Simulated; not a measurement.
# States layer by layer in Rb/Al(111)

The density of states of Rb/Al(111), projected onto the atoms of each layer (PBE-D3(BJ), 6 × 6 k-points in the plane). Symbols along the top name the layers, the dashed line is the Fermi level. The brightest or darkest 1 % of values share one colour.

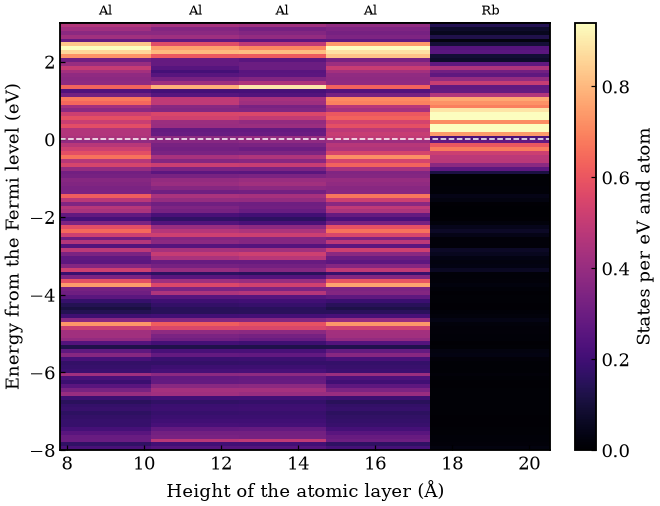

Within 1 eV of the Fermi level the Rb layer at 19.0 Å (one atom a cell, where full layers have four) has the most states, 0.61 per eV and atom, and the Al layers at 11.3 and 13.6 Å the fewest, 0.38. There is one Rb atom to 28.4 Å² of surface. Rb sits on the upper face alone, in hcp hollows; whether it would rather sit elsewhere isn't told here. The lower face is bare. Only some of the empty bands were computed, so the map stops below the last of them and may lack states near its top.

Cost of the run (relaxation of atoms and DOS, PBE-D3(BJ), RbAl16, 17 atoms, k-mesh 6×6×1, cutoff 420 eV): 38 s of wall time on 4 threads of Intel Xeon 6975P-C (Granite Rapids), shared host.
